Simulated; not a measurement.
Computed against measured: dipole moment

8 molecules with halogens; the dipole moment in D, computed less measured. Shapes, held fixed at every level: PBE0-D4/def2-TZVP. No vibrational averaging. Dipoles are compared by magnitude; molecules under 1 D, whose direction can flip, are left out. Programs: an electronic-structure code. Measured values: NIST CCCBDB.

Levels: A = PBE-D4/def2-TZVPP; B = r2SCAN-D4/def2-TZVPP; C = B3LYP-D4/def2-TZVPP; D = wB97M-V/def2-TZVPP.

```json
{"molecule": "HF (hydrogen fluoride)", "measured": "1.82", "A": "-0.02", "B": "+0.02", "C": "+0.03", "D": "+0.02"}
{"molecule": "CHCl2F (dichlorofluoromethane)", "measured": "1.29", "A": "-0.13", "B": "-0.06", "C": "-0.04", "D": "-0.04"}
{"molecule": "C2H3Br (vinyl bromide)", "measured": "1.42", "A": "-0.09", "B": "+0.03", "C": "0.00", "D": "+0.05"}
{"molecule": "C2HF3 (trifluoroethylene)", "measured": "1.40", "A": "-0.31", "B": "-0.26", "C": "-0.17", "D": "-0.18"}
{"molecule": "C2H3Cl3 (1,1,1-trichloroethane)", "measured": "1.78", "A": "-0.05", "B": "+0.07", "C": "-0.01", "D": "-0.02"}
{"molecule": "C2H4Cl2 (1,1-dichloroethane)", "measured": "2.06", "A": "-0.10", "B": "+0.03", "C": "-0.04", "D": "-0.04"}
{"molecule": "C2H4F2 (1,1-difluoroethane)", "measured": "2.27", "A": "-0.22", "B": "-0.13", "C": "-0.07", "D": "-0.08"}
{"molecule": "C4H9Cl (SMILES CC(C)(C)Cl)", "measured": "2.13", "A": "-0.04", "B": "+0.10", "C": "+0.03", "D": "+0.03"}
```

**Question.** Sum up the errors.

**Answer.** 
```
               level                    kind  mean error  mean absolute error  worst case
   PBE-D4/def2-TZVPP                     GGA      -0.120                0.120       C2HF3
r2SCAN-D4/def2-TZVPP                meta-GGA      -0.025                0.088       C2HF3
 B3LYP-D4/def2-TZVPP           global hybrid      -0.034                0.049       C2HF3
  wB97M-V/def2-TZVPP  range-separated hybrid      -0.033                0.057       C2HF3
```

On this set B3LYP-D4/def2-TZVPP has the smallest mean absolute error and PBE-D4/def2-TZVPP the largest. PBE-D4/def2-TZVPP is too low in 8 of 8. All levels miss C2HF3 on one side, which points to its shape or to the tabulated value. The tabulated value of C2HF3 is in doubt (older tables, estimates, or at odds with other calculations) and kept here. Over the 7 molecules whose values aren't doubted the mean absolute errors are A 0.093; B 0.063; C 0.031; D 0.040. The smallest two are near a tie. The largest two are near a tie. Relativity is left out for Br. The set is small.

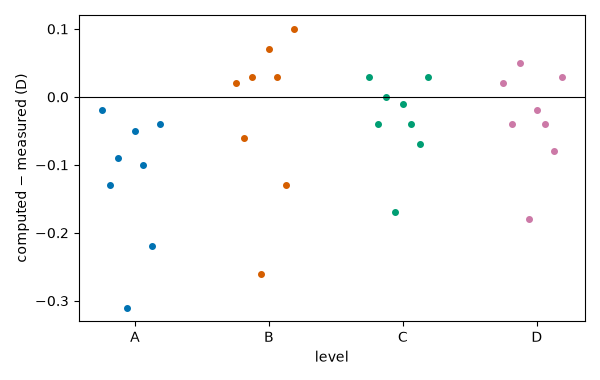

Errors of each level, one point a molecule.

Wall-clock times with 2 to 14 atoms in the input: PBE-D4/def2-TZVPP single point (8 runs), 0.2 to 2.9 s each; B3LYP-D4/def2-TZVPP single point (8 runs), 0.25 to 5.5 s each; r2SCAN-D4/def2-TZVPP single point (8 runs), 0.5 to 6 s each; wB97M-V/def2-TZVPP single point (8 runs), 0.55 to 13 s each; PBE0-D4/def2-TZVP vibrational analysis (8 runs), 1.2 s to 2.4 min each. They ran on 2 to 4 threads of various Arm Neoverse and Intel Xeon processors (where recorded). Launch command of the longest: `dft run in.yaml --threads 4 --pin off --events-out ev --progress --plain --max-ram 10444MiB`. Each time covers all that its run computed. Some hosts were shared, so the times are rough. The program was a development build.
